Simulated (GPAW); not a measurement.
# C₂H₅N: property calculation

System: C₂H₅N.
Method: RPBE/szp(dzp), RKS, scalar-relativistic datasets (GPAW 26.7.0).

The geometry comes from this level: UFF from SMILES.

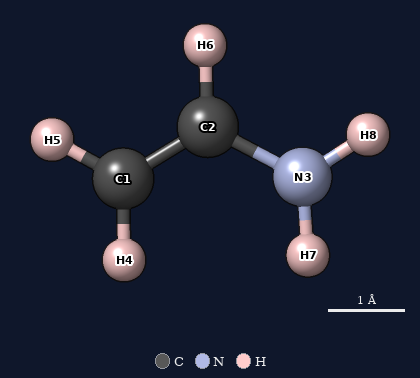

Figure 1. The structure as given in the input (ball-and-stick view, seen on its broad side; atoms are numbered from 1 in the order of the input).

The input (run.py):
```python
import numpy as np
from ase import Atoms
from ase.io import write
from ase.units import Debye
from gpaw import GPAW
from rdkit import Chem
from rdkit.Chem import AllChem

rd = Chem.AddHs(Chem.MolFromSmiles('C=CN'))
AllChem.EmbedMolecule(rd, randomSeed=109)
AllChem.UFFOptimizeMolecule(rd)
atoms = Atoms([a.GetSymbol() for a in rd.GetAtoms()], positions=rd.GetConformer().GetPositions())
write('start.xyz', atoms)
atoms.center(vacuum=5.0)

dft = GPAW(mode='lcao', basis='szp(dzp)', h=0.2, xc='RPBE', maxiter=120, txt='-')
atoms.calc = dft

energy = atoms.get_potential_energy()
print(f'Energy: {energy:.5f} eV')
forces = atoms.get_forces()
print('Forces (eV/Ang)')
for symbol, f in zip(atoms.symbols, forces):
    print(f'{symbol:2} {f[0]:9.4f} {f[1]:9.4f} {f[2]:9.4f}')
dipole = atoms.get_dipole_moment() / Debye
print(f'Dipole = {np.linalg.norm(dipole):.3f} D')
homo, lumo = dft.get_homo_lumo()
print(f'HOMO: {homo:.3f} eV')
print(f'LUMO                    {lumo:.3f} eV')
print(f'Gap                     {lumo - homo:.3f} eV')
```

Machine: 1 thread of Intel Xeon @ 2.70GHz, 189 GiB of memory available, shared host.

Launch command:
```bash
python run.py > run.log
```

Output:
```
__  _  _
 | _ |_)|_||  |
 |__||  | ||/\| - 26.7.0

units:  Angstrom and eV
cores:  1
OpenMP: False

Versions:
  Python: 3.12.14
  ASE:    3.29.0
  Numpy:  2.5.5
  Scipy:  1.18.1
  Libxc:  7.0.0

Input parameters:
  mode=LCAO(),
  basis={'default': 'szp(dzp)'},
  h=0.2,
  maxiter=120,
  xc=XC(name='RPBE')
         .----------------------------------.
        /|                                  |
       / |                                  |
      /  |                                  |
     /   |                                  |
    /    |                                  |
   /     |                                  |
  /      |                                  |
 *       |                                  |
 |       |                                  |
 |       |                                  |
 |       |       H HC  C  H H               |
 |       |                                  |
 |       |                                  |
 |       .----------------------------------.
 |      /                                  /
 |     /                                  /
 |    /                                  /
 |   /                                  /
 |  /                                  /
 | /                                  /
 |/                                  /
 *----------------------------------*

Atoms  # Å, Bohr magnetons
|   | symbol |        x |        y |        z |    initial magnetic moments |
|---|--------|----------|----------|----------|-----------------------------|
| 0 |      C | 6.007940 | 5.898967 | 6.087469 | ( 0.0000,  0.0000,  0.0000) |
| 1 |      C | 7.042208 | 6.563185 | 5.581620 | ( 0.0000,  0.0000,  0.0000) |
| 2 |      N | 8.380279 | 6.112795 | 5.793142 | ( 0.0000,  0.0000,  0.0000) |
| 3 |      H | 6.156197 | 5.000000 | 6.672290 | ( 0.0000,  0.0000,  0.0000) |
| 4 |      H | 5.000000 | 6.254451 | 5.917409 | ( 0.0000,  0.0000,  0.0000) |
| 5 |      H | 6.868331 | 7.459797 | 5.000000 | ( 0.0000,  0.0000,  0.0000) |
| 6 |      H | 8.582549 | 5.251838 | 6.349357 | ( 0.0000,  0.0000,  0.0000) |
| 7 |      H | 9.177228 | 6.650255 | 5.386407 | ( 0.0000,  0.0000,  0.0000) |

Unit cell  # Å
| periodic |         x |         y |         z |   lengths |    angles |
|----------|-----------|-----------|-----------|-----------|-----------|
|       no | 14.177228 |  0.000000 |  0.000000 | 14.177228 | 90.000000 |
|       no |  0.000000 | 12.459797 |  0.000000 | 12.459797 | 90.000000 |
|       no |  0.000000 |  0.000000 | 11.672290 | 11.672290 | 90.000000 |

Number of symmetries: 1
Symmetry operations  # r_c * U_cc + t_c -> r_c
|   | kind |            matrix            |
|---|------|------------------------------|
| 0 |  E   |  1, 0, 0,  0, 1, 0,  0, 0, 1 |

BZ-sampling:
  Number of BZ points: 1
  Number of IBZ points: 1

  Monkhorst-Pack size: [1, 1, 1]
  Monkhorst-Pack shift: [0, 0, 0]

K-points  # in reciprocal-cell coordinates
|   |                                coordinates |     weight |
|---|--------------------------------------------|------------|
| 0 | (  0.00000000,   0.00000000,   0.00000000) | 1.00000000 |

basis functions: 47
Spin-components: 1 (collinear spins)
Bands:           15
Projectors:      30
Spin-degeneracy: 2
Datatype:        <class 'float'>

  Storage: CPU
  Wave functions: 5_640 bytes (5_640 per core)

Parallelization:
  kpt:    1
  domain: 1
  band:   1

Density:
  Valence electrons: 18.0
  Components: 1
  Grid points: [72 64 60]
  Charge: 0.0  # |e|

Potential:
  Grid points: [72 64 60]

species:
  C:
    name:    Carbon
    Z:       6.0
    valence: 4
    core:    2
    charge:  0.0  # [|e|]
    file:    C.RPBE.gz
    compensation charges:
      type: gauss
      rc: 0.20  # [Å]
      lmax: 2
    cutoffs:
      filter: 1.14  # [Å]
      core: 1.14  # [Å]
    projectors
    | kind |    occ | energy [eV] | rcut [Å] |
    |------|--------|-------------|----------|
    |   2s |  2.000 |     -13.815 |    0.635 |
    |   2p |  2.000 |      -5.254 |    0.635 |
    |    s |        |      13.396 |    0.635 |
    |    p |        |      21.957 |    0.635 |
    |    d |        |       0.000 |    0.635 |

    LCAO basis set for C:
      Name: szp(dzp)
      File: C.dzp.basis.gz
      Number of radial functions: 3
      Number of spherical harmonics: 9
        l=0, rc=5.5469 Bohr: 2s-sz confined orbital
        l=1, rc=6.6719 Bohr: 2p-sz confined orbital
        l=2, rc=6.6719 Bohr: d-type Gaussian polarization
      Number of RI-basis functions 0

  N:
    name:    Nitrogen
    Z:       7.0
    valence: 5
    core:    2
    charge:  0.0  # [|e|]
    file:    N.RPBE.gz
    compensation charges:
      type: gauss
      rc: 0.18  # [Å]
      lmax: 2
    cutoffs:
      filter: 1.11  # [Å]
      core: 0.96  # [Å]
    projectors
    | kind |    occ | energy [eV] | rcut [Å] |
    |------|--------|-------------|----------|
    |   2s |  2.000 |     -18.658 |    0.603 |
    |   2p |  3.000 |      -7.050 |    0.529 |
    |    s |        |       8.553 |    0.603 |
    |    p |        |      20.161 |    0.529 |
    |    d |        |       0.000 |    0.577 |

    LCAO basis set for N:
      Name: szp(dzp)
      File: N.dzp.basis.gz
      Number of radial functions: 3
      Number of spherical harmonics: 9
        l=0, rc=4.8594 Bohr: 2s-sz confined orbital
        l=1, rc=6.0625 Bohr: 2p-sz confined orbital
        l=2, rc=6.0625 Bohr: d-type Gaussian polarization
      Number of RI-basis functions 0

  H:
    name:    Hydrogen
    Z:       1.0
    valence: 1
    core:    0
    charge:  0.0  # [|e|]
    file:    H.RPBE.gz
    compensation charges:
      type: gauss
      rc: 0.15  # [Å]
      lmax: 2
    cutoffs:
      filter: 0.85  # [Å]
      core: 0.53  # [Å]
    projectors
    | kind |    occ | energy [eV] | rcut [Å] |
    |------|--------|-------------|----------|
    |   1s |  1.000 |      -6.572 |    0.476 |
    |    s |        |      20.639 |    0.476 |
    |    p |        |       0.000 |    0.476 |

    LCAO basis set for H:
      Name: szp(dzp)
      File: H.dzp.basis.gz
      Number of radial functions: 2
      Number of spherical harmonics: 4
        l=0, rc=6.4219 Bohr: 1s-sz confined orbital
        l=1, rc=6.4219 Bohr: p-type Gaussian polarization
      Number of RI-basis functions 0

Reference energy: -3605.699798  # eV

eigensolver:
  <gpaw.new.lcao.eigensolver.LCAOEigensolver object at 0x7f4578f03320>
density mixing:
  MSR1-Mixer
  Pratt-step length: 0.05
  Maximum mixing coefficient: 0.75
  Old densities: 10
  SVD Regularization: 0.005
  Good broyden scale: 1.0
  Trust region scale: 1.0
  Backstep threshold: 4.0
  History deletion threshold: 6.0
  Fourier metric: weight=20.0, sigma=0.015

occupation numbers:
  # Zero width

FastPoissonSolver using
    Stencil: 6*3+1=19 point O(h^6) finite-difference Laplacian
    FFT axes: []
    FST axes: [np.int64(2), np.int64(1), np.int64(0)]

xc functional:
  name: RPBE with 2 nearest neighbor stencil
interpolation: tri-quintic # 5. degree polynomial

         .----------------------------------.
        /|                                  |
       / |                                  |
      /  |                                  |
     /   |                                  |
    /    |                                  |
   /     |                                  |
  /      |                                  |
 *       |                                  |
 |       |                                  |
 |       |                                  |
 |       |       H HC  C  H H               |
 |       |                                  |
 |       |                                  |
 |       .----------------------------------.
 |      /                                  /
 |     /                                  /
 |    /                                  /
 |   /                                  /
 |  /                                  /
 | /                                  /
 |/                                  /
 *----------------------------------*

Atoms  # Å, Bohr magnetons
|   | symbol |        x |        y |        z |    initial magnetic moments |
|---|--------|----------|----------|----------|-----------------------------|
| 0 |      C | 6.007940 | 5.898967 | 6.087469 | ( 0.0000,  0.0000,  0.0000) |
| 1 |      C | 7.042208 | 6.563185 | 5.581620 | ( 0.0000,  0.0000,  0.0000) |
| 2 |      N | 8.380279 | 6.112795 | 5.793142 | ( 0.0000,  0.0000,  0.0000) |
| 3 |      H | 6.156197 | 5.000000 | 6.672290 | ( 0.0000,  0.0000,  0.0000) |
| 4 |      H | 5.000000 | 6.254451 | 5.917409 | ( 0.0000,  0.0000,  0.0000) |
| 5 |      H | 6.868331 | 7.459797 | 5.000000 | ( 0.0000,  0.0000,  0.0000) |
| 6 |      H | 8.582549 | 5.251838 | 6.349357 | ( 0.0000,  0.0000,  0.0000) |
| 7 |      H | 9.177228 | 6.650255 | 5.386407 | ( 0.0000,  0.0000,  0.0000) |

Unit cell  # Å
| periodic |         x |         y |         z |   lengths |    angles |
|----------|-----------|-----------|-----------|-----------|-----------|
|       no | 14.177228 |  0.000000 |  0.000000 | 14.177228 | 90.000000 |
|       no |  0.000000 | 12.459797 |  0.000000 | 12.459797 | 90.000000 |
|       no |  0.000000 |  0.000000 | 11.672290 | 11.672290 | 90.000000 |

Number of symmetries: 1
Symmetry operations  # r_c * U_cc + t_c -> r_c
|   | kind |            matrix            |
|---|------|------------------------------|
| 0 |  E   |  1, 0, 0,  0, 1, 0,  0, 0, 1 |

BZ-sampling:
  Number of BZ points: 1
  Number of IBZ points: 1

  Monkhorst-Pack size: [1, 1, 1]
  Monkhorst-Pack shift: [0, 0, 0]

K-points  # in reciprocal-cell coordinates
|   |                                coordinates |     weight |
|---|--------------------------------------------|------------|
| 0 | (  0.00000000,   0.00000000,   0.00000000) | 1.00000000 |

basis functions: 47
Spin-components: 1 (collinear spins)
Bands:           15
Projectors:      30
Spin-degeneracy: 2
Datatype:        <class 'float'>

  Storage: CPU
  Wave functions: 5_640 bytes (5_640 per core)

Parallelization:
  kpt:    1
  domain: 1
  band:   1

Density:
  Valence electrons: 18.0
  Components: 1
  Grid points: [72 64 60]
  Charge: 0.0  # |e|

Potential:
  Grid points: [72 64 60]

species:
  C:
    name:    Carbon
    Z:       6.0
    valence: 4
    core:    2
    charge:  0.0  # [|e|]
    file:    C.RPBE.gz
    compensation charges:
      type: gauss
      rc: 0.20  # [Å]
      lmax: 2
    cutoffs:
      filter: 1.14  # [Å]
      core: 1.14  # [Å]
    projectors
    | kind |    occ | energy [eV] | rcut [Å] |
    |------|--------|-------------|----------|
    |   2s |  2.000 |     -13.815 |    0.635 |
    |   2p |  2.000 |      -5.254 |    0.635 |
    |    s |        |      13.396 |    0.635 |
    |    p |        |      21.957 |    0.635 |
    |    d |        |       0.000 |    0.635 |

    LCAO basis set for C:
      Name: szp(dzp)
      File: C.dzp.basis.gz
      Number of radial functions: 3
      Number of spherical harmonics: 9
        l=0, rc=5.5469 Bohr: 2s-sz confined orbital
        l=1, rc=6.6719 Bohr: 2p-sz confined orbital
        l=2, rc=6.6719 Bohr: d-type Gaussian polarization
      Number of RI-basis functions 0

  N:
    name:    Nitrogen
    Z:       7.0
    valence: 5
    core:    2
    charge:  0.0  # [|e|]
    file:    N.RPBE.gz
    compensation charges:
      type: gauss
      rc: 0.18  # [Å]
      lmax: 2
    cutoffs:
      filter: 1.11  # [Å]
      core: 0.96  # [Å]
    projectors
    | kind |    occ | energy [eV] | rcut [Å] |
    |------|--------|-------------|----------|
    |   2s |  2.000 |     -18.658 |    0.603 |
    |   2p |  3.000 |      -7.050 |    0.529 |
    |    s |        |       8.553 |    0.603 |
    |    p |        |      20.161 |    0.529 |
    |    d |        |       0.000 |    0.577 |

    LCAO basis set for N:
      Name: szp(dzp)
      File: N.dzp.basis.gz
      Number of radial functions: 3
      Number of spherical harmonics: 9
        l=0, rc=4.8594 Bohr: 2s-sz confined orbital
        l=1, rc=6.0625 Bohr: 2p-sz confined orbital
        l=2, rc=6.0625 Bohr: d-type Gaussian polarization
      Number of RI-basis functions 0

  H:
    name:    Hydrogen
    Z:       1.0
    valence: 1
    core:    0
    charge:  0.0  # [|e|]
    file:    H.RPBE.gz
    compensation charges:
      type: gauss
      rc: 0.15  # [Å]
      lmax: 2
    cutoffs:
      filter: 0.85  # [Å]
      core: 0.53  # [Å]
    projectors
    | kind |    occ | energy [eV] | rcut [Å] |
    |------|--------|-------------|----------|
    |   1s |  1.000 |      -6.572 |    0.476 |
    |    s |        |      20.639 |    0.476 |
    |    p |        |       0.000 |    0.476 |

    LCAO basis set for H:
      Name: szp(dzp)
      File: H.dzp.basis.gz
      Number of radial functions: 2
      Number of spherical harmonics: 4
        l=0, rc=6.4219 Bohr: 1s-sz confined orbital
        l=1, rc=6.4219 Bohr: p-type Gaussian polarization
      Number of RI-basis functions 0

Reference energy: -3605.699798  # eV

eigensolver:
  <gpaw.new.lcao.eigensolver.LCAOEigensolver object at 0x7f4578f96810>
density mixing:
  MSR1-Mixer
  Pratt-step length: 0.05
  Maximum mixing coefficient: 0.75
  Old densities: 10
  SVD Regularization: 0.005
  Good broyden scale: 1.0
  Trust region scale: 1.0
  Backstep threshold: 4.0
  History deletion threshold: 6.0
  Fourier metric: weight=20.0, sigma=0.015

occupation numbers:
  # Zero width

FastPoissonSolver using
    Stencil: 6*3+1=19 point O(h^6) finite-difference Laplacian
    FFT axes: []
    FST axes: [np.int64(2), np.int64(1), np.int64(0)]

xc functional:
  name: RPBE with 2 nearest neighbor stencil
interpolation: tri-quintic # 5. degree polynomial

Initialization done in: 8.295 s

convergence criteria:
- Maximum [total energy] change in last 3 cyles: 0.0005 eV / valence electron
- Maximum integral of absolute [dens]ity change: 0.0001 electrons / valence electron
- Maximum integral of absolute [eigenst]ate change: 4e-08 eV^2 / valence electron
maximum number of iterations: 120

SCF iterations
|iter     |     time |      energy | eigst |  dens |
|---------|----------|-------------|-------|-------|
|iter:   1| 00:00:08 |  -36.624250 |      c|       |
|iter:   2| 00:00:10 |  -36.477214 |      c| -0.85 |
|iter:   3| 00:00:10 |  -35.974559 |      c| -0.88 |
|iter:   4| 00:00:11 |  -35.979771 |      c| -1.50 |
|iter:   5| 00:00:12 |  -35.977430c|      c| -1.97 |
|iter:   6| 00:00:13 |  -35.976403c|      c| -2.28 |
|iter:   7| 00:00:14 |  -35.976395c|      c| -3.30 |
|iter:   8| 00:00:15 |  -35.976394c|      c| -3.85 |
|iter:   9| 00:00:16 |  -35.976394c|      c| -4.42c|

Converged in 9 steps
SCF loop duration: 8.346 s (0.927 s/step)
Energy contributions relative to reference atoms: (reference = -3605.699798)

Energy contributions:
  Kinetic:          -6.252332
  Coulomb:          -1.808454
  Zero:              0.582712
  External:          0.000000
  Xc:              -28.498318
  Entropy:           0.000000
  Spinorbit:         0.000000
  ----------------------------
  Free energy:     -35.976394
  Extrapolated:    -35.976394

dipole moment: (0.368002, 0.014971, -0.033672)  # |e|*Ang

Fermi level: -3.338
Eigenvalues  # (at kpt = [0.000, 0.000, 0.000])
| band index |      eig [eV] | occ [0-2] |
|------------|---------------|-----------|
|          0 |       -23.356 |     2.000 |
|          1 |       -19.448 |     2.000 |
|          2 |       -15.407 |     2.000 |
|          3 |       -13.684 |     2.000 |
|          4 |       -12.702 |     2.000 |
|          5 |       -11.193 |     2.000 |
|          6 |       -10.276 |     2.000 |
|          7 |        -9.036 |     2.000 |
|          8 |        -5.790 |     2.000 |
|          9 |        -0.885 |     0.000 |
|         10 |         1.584 |     0.000 |
|         11 |         2.723 |     0.000 |
|         12 |         3.926 |     0.000 |
|         13 |         4.944 |     0.000 |
|         14 |         5.116 |     0.000 |

Gap: 4.905 eV
Transition (v -> c):
  (s=0, k=0, n=8, [0.00, 0.00, 0.00]) -> (s=0, k=0, n=9, [0.00, 0.00, 0.00])
No difference between direct/indirect transitions
vacuum-level: 0.000  # V
Energy: -35.97639 eV

Forces  # eV/Ang
|        x |        y |        z |
|----------|----------|----------|
| -0.61877 | -0.16668 |  0.14187 |  # C    0
|  2.55813 | -1.45732 |  0.78797 |  # C    1
| -0.58427 |  1.01098 | -0.76753 |  # N    2
|  0.37425 | -2.20472 |  1.43695 |  # H    3
| -2.39405 |  0.91023 | -0.44337 |  # H    4
| -0.05490 |  2.29711 | -1.51828 |  # H    5
| -0.03765 | -0.87794 |  0.58814 |  # H    6
|  0.75606 |  0.55227 | -0.40754 |  # H    7

Force computation time: 0.227  # s
Forces (eV/Ang)
C    -0.6188   -0.1667    0.1419
C     2.5581   -1.4573    0.7880
N    -0.5843    1.0110   -0.7675
H     0.3742   -2.2047    1.4370
H    -2.3941    0.9102   -0.4434
H    -0.0549    2.2971   -1.5183
H    -0.0377   -0.8779    0.5881
H     0.7561    0.5523   -0.4075
Dipole = 1.776 D
HOMO: -5.790 eV
LUMO                    -0.885 eV
Gap                     4.905 eV
```

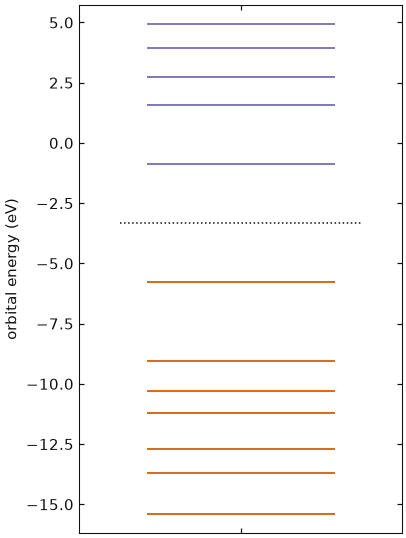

Figure 2. Orbital energies near the frontier; the dotted line parts filled from empty levels, and levels within 0.02 eV of each other stand side by side. Highest filled −5.79 eV, lowest empty −0.88 eV, 4.91 eV apart.

Summary:

```tsv
quantity	value
outcome	converged
energy relative to the program's reference atoms	−35.9764 eV
basis functions	47
largest force	3.048 eV/Å
HOMO	−5.79 eV
LUMO	−0.88 eV
dipole moment	1.78 D
wall time	18 s
peak memory	0.7 GiB
```
